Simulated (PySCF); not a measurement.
# NMR shielding calculation of C2H8BN

- system: C2H8BN
- method: GIAO BP86/pcSseg-1 NMR shielding, non-relativistic, IEF-PCM benzene (PySCF 2.14.0)

The geometry comes from this level: B3LYP-D3(BJ)/def2-SVP. Figures and captions count atoms from 1; the log counts them from 0 in places.

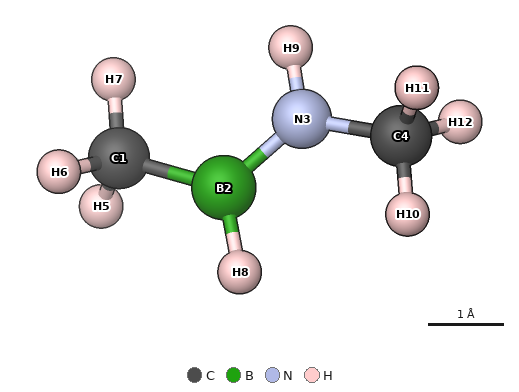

The structure as given in the input (ball-and-stick view, seen at a tilt; atoms are numbered from 1 in the order of the input). Bond lengths as drawn: B–C 1.58 Å, B–H 1.21 Å, B–N 1.40 Å, C–H 1.10 to 1.11 Å, C–N 1.45 Å and H–N 1.02 Å.

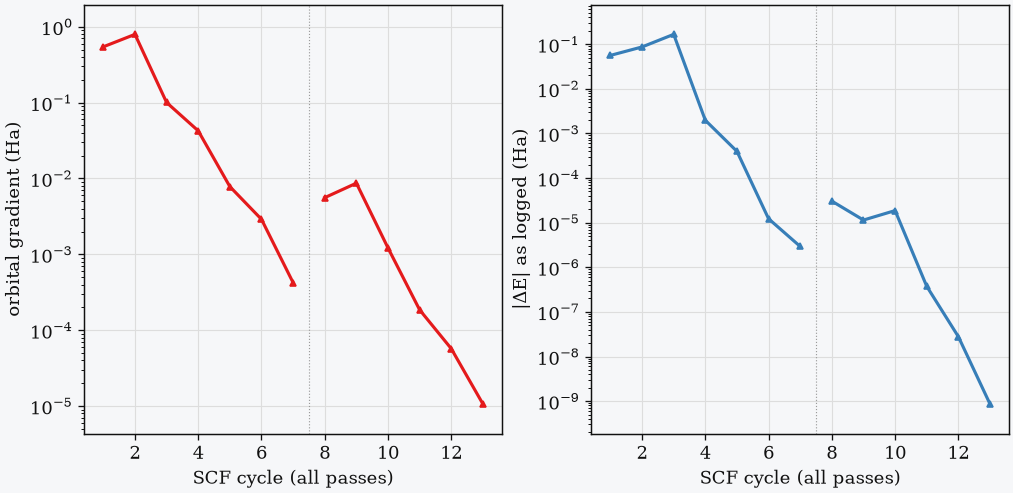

Convergence of the self-consistent field: orbital gradient and size of the energy change against the SCF cycle. The dotted line marks the change from a coarse to the final integration grid. The first 7 cycles use a coarse grid, the final grid takes over at cycle 8, and the field converges after 13 cycles in all.

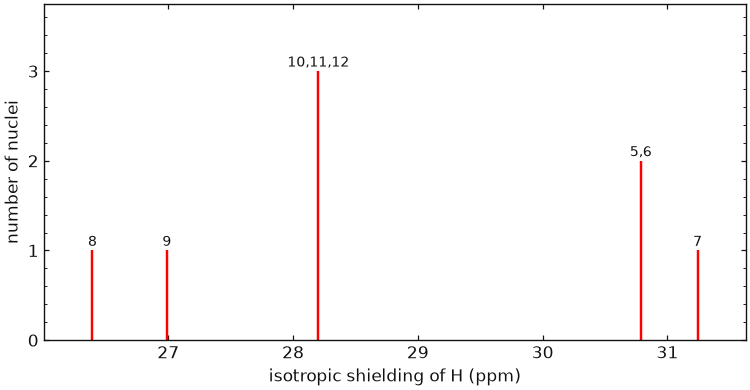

Isotropic shieldings of the hydrogen nuclei in this fixed geometry, labelled by atom number; shielding grows to the right, so chemical shift grows to the left. The least shielded is H8 (26.4 ppm), the most shielded H7 (31.2 ppm).

The input that produced these results follows, with the program's output.

Input:
```
{"job": {"kind": "nmr", "xc": "BP86", "basis": "pcSseg-1", "solvent": "benzene", "pop": false}, "charge": 0, "multiplicity": 1}
C      2.004305    -0.102684     0.291724
B      0.514154    -0.347316    -0.165735
N     -0.563912     0.291685     0.447821
C     -1.970815     0.157845     0.126825
H      2.478186    -1.056876     0.585104
H      2.606426     0.280443    -0.551644
H      2.112949     0.602329     1.133434
H      0.260202    -1.108250    -1.077344
H     -0.378281     0.934266     1.213837
H     -2.088826    -0.549631    -0.705707
H     -2.418061     1.120837    -0.178443
H     -2.555129    -0.223334     0.983374
```

The first line tells a small driver script what to run in PySCF; the rest is the geometry in Å.

Run as:
```bash
OMP_NUM_THREADS=1 python <driver script> task.json out
```

What the program printed:
```
coarse grid: 9280 points
cycle   1  E = -160.5436353734  dE =  5.605e-02  |g| = 5.437e-01  |ddm| = 2.785e+00
cycle   2  E = -160.4569038085  dE =  8.673e-02  |g| = 7.930e-01  |ddm| = 1.179e+00
cycle   3  E = -160.6228972894  dE = -1.660e-01  |g| = 1.003e-01  |ddm| = 7.433e-01
cycle   4  E = -160.6248674581  dE = -1.970e-03  |g| = 4.244e-02  |ddm| = 8.919e-02
cycle   5  E = -160.6252637483  dE = -3.963e-04  |g| = 7.812e-03  |ddm| = 3.060e-02
cycle   6  E = -160.6252759767  dE = -1.223e-05  |g| = 2.894e-03  |ddm| = 8.220e-03
cycle   7  E = -160.6252789040  dE = -2.927e-06  |g| = 4.231e-04  |ddm| = 2.458e-03
final grid: 87592 points
cycle   8  E = -160.6512924667  dE = -3.041e-05  |g| = 5.589e-03  |ddm| = 1.976e-02
cycle   9  E = -160.6512810274  dE =  1.144e-05  |g| = 8.668e-03  |ddm| = 1.080e-02
cycle  10  E = -160.6512996725  dE = -1.865e-05  |g| = 1.214e-03  |ddm| = 6.610e-03
cycle  11  E = -160.6513000469  dE = -3.744e-07  |g| = 1.855e-04  |ddm| = 8.584e-04
cycle  12  E = -160.6513000191  dE =  2.786e-08  |g| = 5.712e-05  |ddm| = 1.433e-04
cycle  13  E = -160.6513000199  dE = -8.634e-10  |g| = 1.066e-05  |ddm| = 5.839e-05
converged SCF energy = -160.6513000199

GIAO shielding tensors (ppm)
atom      isotropic    diamagn.    paramagn.     s11        s22        s33       span
  0 C      173.935     251.862     -77.928    161.031    174.191    186.582     25.551
  1 B       56.584     196.247    -139.663     15.862     50.878    103.012     87.150
  2 N      126.004     321.215    -195.212     19.415    170.073    188.523    169.108
  3 C      140.333     243.417    -103.084    119.901    120.879    180.218     60.316
  4 H       30.781      29.536       1.245     27.810     28.098     36.436      8.626
  5 H       30.792      29.798       0.994     27.842     28.086     36.448      8.606
  6 H       31.242      31.343      -0.101     27.843     30.078     35.804      7.961
  7 H       26.392      31.791      -5.399     25.018     26.069     28.091      3.073
  8 H       26.989      33.122      -6.133     21.391     28.250     31.324      9.933
  9 H       28.170      29.004      -0.834     25.271     27.268     31.972      6.701
 10 H       28.218      27.704       0.514     24.013     26.365     34.276     10.263
 11 H       28.219      27.430       0.789     24.014     26.367     34.276     10.262
```

Summary:

- outcome: converged
- total energy: −160.651300 hartree
- HOMO: −6.31 eV
- LUMO: −0.15 eV
- dipole moment: 2.04 D
- isotropic shielding, C: 140.3 to 173.9 ppm
- isotropic shielding, B: 56.6 ppm
- isotropic shielding, N: 126.0 ppm
- isotropic shielding, H: 26.4 to 31.2 ppm
- hardware: 1 CPU thread, shared host
- wall time: 10 s
- peak memory: 0.49 GiB

Hardware used: one thread of AMD EPYC 7571. The machine was shared with other jobs.
